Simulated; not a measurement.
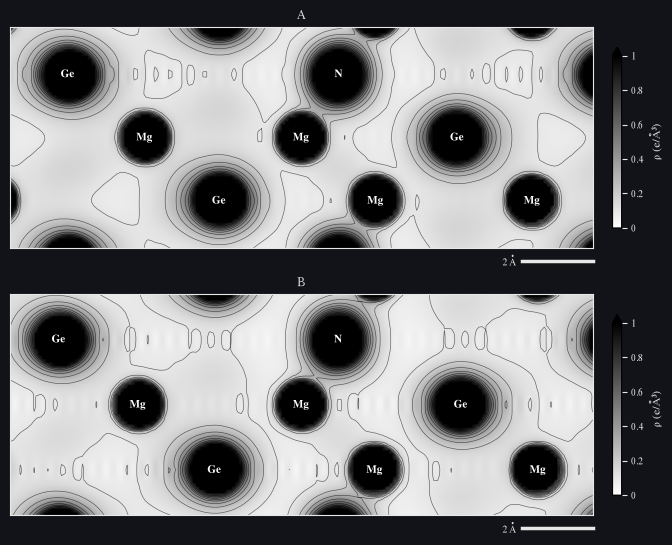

Mg₄Ge₃N. The valence charge density (pseudo) of two cells that differ in size, on the (110) plane of each (indices in the axes of the calculation cell), at one length scale and on one colour scale: B has 17.5 Å³ an atom and A 15.9.

The calculation used DFT PBE, scalar-relativistic, plane waves, PAW.

The density is the valence pseudo-density of a PAW calculation; it isn't the true density close to the nuclei.

The larger cell:

```yaml
crystal:
  lattice:
    - [3.19842, 0.00000, 0.00000]
    - [-1.59921, 2.76991, 0.00000]
    - [0.00000, 0.00000, 15.78720]
  atoms:
    - { symbol: Mg, position: [0.66667, 0.33333, 0.93416] }
    - { symbol: Mg, position: [0.33333, 0.66667, 0.06584] }
    - { symbol: Mg, position: [0.66667, 0.33333, 0.64146] }
    - { symbol: Mg, position: [0.33333, 0.66667, 0.35854] }
    - { symbol: Ge, position: [0.00000, 0.00000, 0.50000] }
    - { symbol: Ge, position: [0.66667, 0.33333, 0.22082] }
    - { symbol: Ge, position: [0.33333, 0.66667, 0.77918] }
    - { symbol: N, position: [0.00000, 0.00000, 0.00000] }
```

The smaller cell: a = 3.099 Å, b = 3.099 Å, c = 15.300 Å, α = 90.00°, β = 90.00°, γ = 120.00°.

### What changes from the larger cell to the smaller?

From the larger cell to the smaller, the shortest Mg–Ge contact goes from 2.85 to 2.77 Å, and the density at its midpoint from 0.2 to 0.22 e/Å³; Mg–N goes from 2.12 to 2.08 Å, and the density at its midpoint from 0.39 to 0.42 e/Å³; the pressure goes from 0.0 to 7 GPa.

Wall time of the runs with 8 atoms in the input: PBE cell relaxation, 15 s on 3 threads; PBE fixed-volume relaxation, 51 s on one thread. They ran on Intel Xeon Platinum 8488C (Sapphire Rapids). Launch command of the longer: `dft run input.yaml --threads 1 --pin off --max-ram 2560MiB --backend cpu --events-out ev --progress --plain --runs-dir out`. This isn't a like-for-like benchmark. The hosts were shared with other jobs. The program was a development build.
